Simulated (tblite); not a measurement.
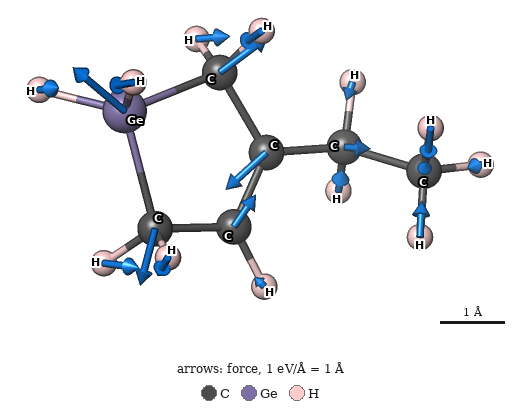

Starting geometry of C6H12Ge with the computed forces as blue arrows. A ball-and-stick model, seen at a tilt.

These are results of tblite 0.8.0, GFN2-xTB geometry optimisation, gas phase, not measurements. 

> Is this structure relaxed? If not, where do the atoms go?

It isn't relaxed: the largest force vector, on the Ge atom, is 1.32 eV/Å. The final displacements have little in common with the starting forces (cosine between the two patterns 0.15). The largest moves after the best rigid fit, 0.70 Å, are those of H atoms. By element the largest moves are H 0.70 Å, C 0.35 Å, Ge 0.11 Å. Near-neighbour distances that change, for instance: Ge–H 1.563 → 1.506 Å, C–Ge 1.933 → 1.979 Å, Ge–H 1.542 → 1.505 Å, C–H 1.117 → 1.091 Å. Bond angles that change, for instance: H–Ge–H 115.8° → 106.3°, H–C–H 111.3° → 106.8°, C–Ge–H 111.1° → 114.9°. Among other motions, torsion angles change about C–C by about 35°. The energy falls by 26.8 kJ/mol in 85 geometry steps. Cost: 0.47 s on 1 thread of Arm Neoverse V2, with other jobs on the host.
